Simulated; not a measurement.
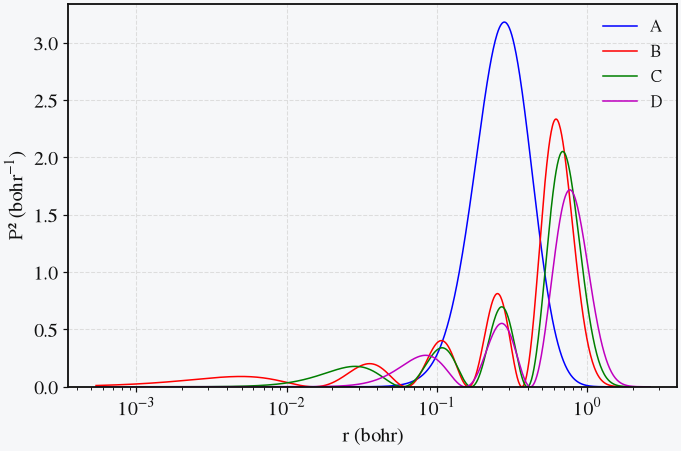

Np¹⁵⁺ (Z = 93, 78 electrons) in the configuration [Xe] 4f14 5d10. The calculation used the in-house radial solver at this level: scalar-relativistic Kohn-Sham, PBE, spin-polarised, spherical densities, point nucleus.

The plot shows the radial probability densities P² of 5p, 4f, 5d and 5s.

> Which curve belongs to which orbital?

A is 4f; B is 5s; C is 5p; D is 5d. 4f: outer maximum at 0.280 bohr, ⟨r⟩ = 0.346 bohr, 0 nodes, eigenvalue −653.2 eV; 5s: outer maximum at 0.618 bohr, ⟨r⟩ = 0.646 bohr, 4 nodes, eigenvalue −575.9 eV; 5p: outer maximum at 0.685 bohr, ⟨r⟩ = 0.721 bohr, 3 nodes, eigenvalue −464.7 eV; 5d: outer maximum at 0.763 bohr, ⟨r⟩ = 0.817 bohr, 2 nodes, eigenvalue −347.4 eV.

Run time: the run behind this took 0.43 s of wall time on one thread (processor not recorded).
